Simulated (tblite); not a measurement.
## Single-point calculation of SiPH5

System: SiPH5, SMILES [SiH3]P.
Method: GFN1-xTB, R-SCC (tblite 0.8.0).

The geometry comes from this level: GFN2-xTB.

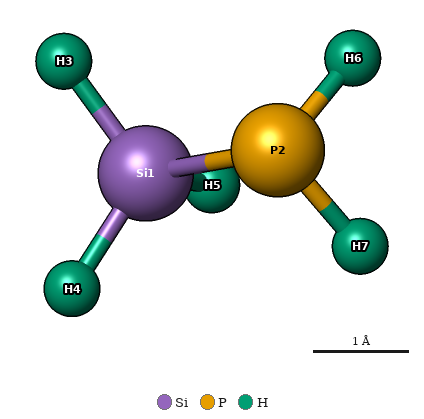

*The structure (ball-and-stick view, seen at a tilt; atoms are numbered from 1 in the order of the input).*

Bond lengths as drawn: H–P 1.38 Å, H–Si 1.46 to 1.47 Å and P–Si 2.23 Å.

Input (xtb_job.py)
```python
import json
import numpy as np
from tblite.interface import Calculator
from rdkit import Chem

mol = Chem.MolFromMolFile("molecule.sdf", removeHs=False, sanitize=False)
symbols = [a.GetSymbol() for a in mol.GetAtoms()]
numbers = np.array([a.GetAtomicNum() for a in mol.GetAtoms()])
positions = mol.GetConformer().GetPositions() / 0.5291772

tb = Calculator("GFN1-xTB", numbers, positions, charge=0, uhf=0)
sp = tb.singlepoint()

print(f"Total energy: {sp.get('energy'):.8f} Eh")
eps = np.atleast_2d(sp.get("orbital-energies")) * 27.211386
occ = np.atleast_2d(sp.get("orbital-occupations"))
filled = occ.sum(axis=0) if eps.shape[0] == 1 else occ[0]
homo = np.nonzero(filled > 0.5)[0].max()
print(f"HOMO {eps[0, homo]:.4f} eV")
if homo + 1 < eps.shape[1]:
    print(f"LUMO {eps[0, homo + 1]:.4f} eV, gap {eps[0, homo + 1] - eps[0, homo]:.4f} eV")
mu = sp.get("dipole") * 2.541746
print(f"Dipole moment: {np.linalg.norm(mu):.4f} D, components " + " ".join(f"{c:.4f}" for c in mu))
q = sp.get("charges")
print("Charges:", " ".join(f"{s}{i + 1}={c:+.4f}" for i, (s, c) in enumerate(zip(symbols, q))))
out = {k: np.asarray(sp.get(k)).tolist() for k in ("energy", "gradient", "charges", "dipole", "orbital-energies", "orbital-occupations")}
out.update(symbols=symbols, positions=(positions * 0.529177210903).tolist())
json.dump(out, open("results.json", "w"))
```

File molecule.sdf
```

     RDKit          3D

  7  6  0  0  0  0  0  0  0  0999 V2000
   -0.6408   -0.3616   -0.3959 Si  0  0  0  0  0  4  0  0  0  0  0  0
    1.0613   -0.0091    1.0077 P   0  0  0  0  0  0  0  0  0  0  0  0
   -1.8255   -0.6029    0.4263 H   0  0  0  0  0  0  0  0  0  0  0  0
   -0.2989   -1.5443   -1.1846 H   0  0  0  0  0  0  0  0  0  0  0  0
   -0.8905    0.7689   -1.2937 H   0  0  0  0  0  0  0  0  0  0  0  0
    0.6647    1.2602    1.3871 H   0  0  0  0  0  0  0  0  0  0  0  0
    1.9298    0.4888    0.0531 H   0  0  0  0  0  0  0  0  0  0  0  0
  2  1  1  0
  3  1  1  0
  4  1  1  0
  5  1  1  0
  6  2  1  0
  7  2  1  0
M  END
$$$$
```

Launch command:
```bash
python xtb_job.py
```

What the program printed
```
------------------------------------------------------------
  cycle        total energy    energy error   density error
------------------------------------------------------------
      1     -7.185207766487  -7.2393973E+00   2.5909816E-01
      2     -7.189945680466  -4.7379140E-03   1.4591184E-01
      3     -7.188852751208   1.0929293E-03   3.4642762E-02
      4     -7.190442204203  -1.5894530E-03   1.2577507E-02
      5     -7.190698130370  -2.5592617E-04   1.9894564E-03
      6     -7.190702088302  -3.9579316E-06   8.5726353E-04
      7     -7.190702894199  -8.0589788E-07   3.1251762E-04
      8     -7.190702993633  -9.9433044E-08   2.9851229E-05
      9     -7.190702994182  -5.4985527E-10   1.8626089E-05
------------------------------------------------------------

 total:                                   0.003 sec
Total energy: -7.19070299 Eh
HOMO -11.0459 eV
LUMO -5.5523 eV, gap 5.4936 eV
Dipole moment: 1.0540 D, components 0.0968 0.9483 -0.4498
Charges: Si1=+0.1940 P2=-0.0766 H3=-0.0695 H4=-0.0696 H5=-0.0716 H6=+0.0466 H7=+0.0466
```

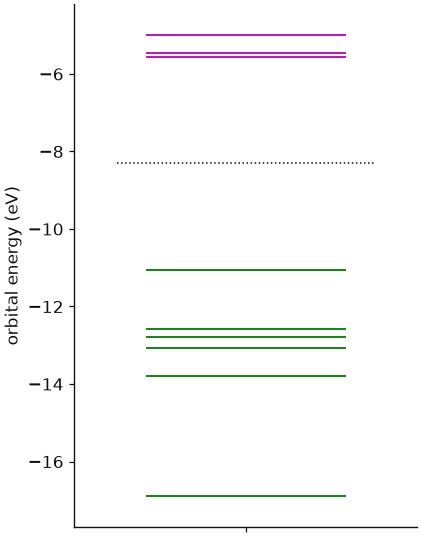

*Orbital energies near the frontier; the dotted line parts filled from empty levels, and levels within 0.02 eV of each other stand side by side.*

Highest filled −11.05 eV, lowest empty −5.55 eV, 5.50 eV apart.

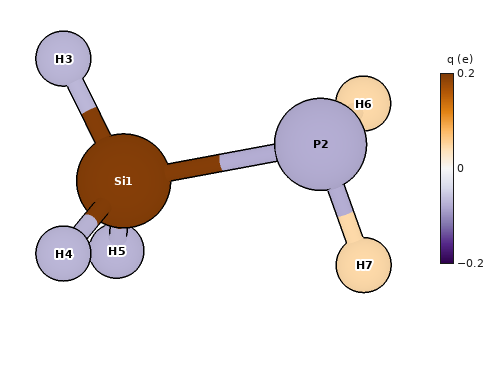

*Mulliken charges, as the colour of each atom (ball-and-stick view, seen at a tilt; atoms are numbered from 1 in the order of the input).*

By element: Si +0.19, P −0.08 and H −0.07 to +0.05 e.

Key numbers

```tsv
quantity	value
outcome	converged
total energy	−7.190703 hartree
basis functions	28
largest force	0.865 eV/Å
HOMO	−11.05 eV
LUMO	−5.55 eV
dipole moment	1.05 D
hardware	1 thread of Arm Neoverse V1, 24 GiB of memory available, shared host
peak memory	0.11 GiB
```

Run time: the tblite run behind this (7 atoms in its input) needed 0.22 s (wall time) on one thread of Arm Neoverse V1. The machine was shared with other jobs.
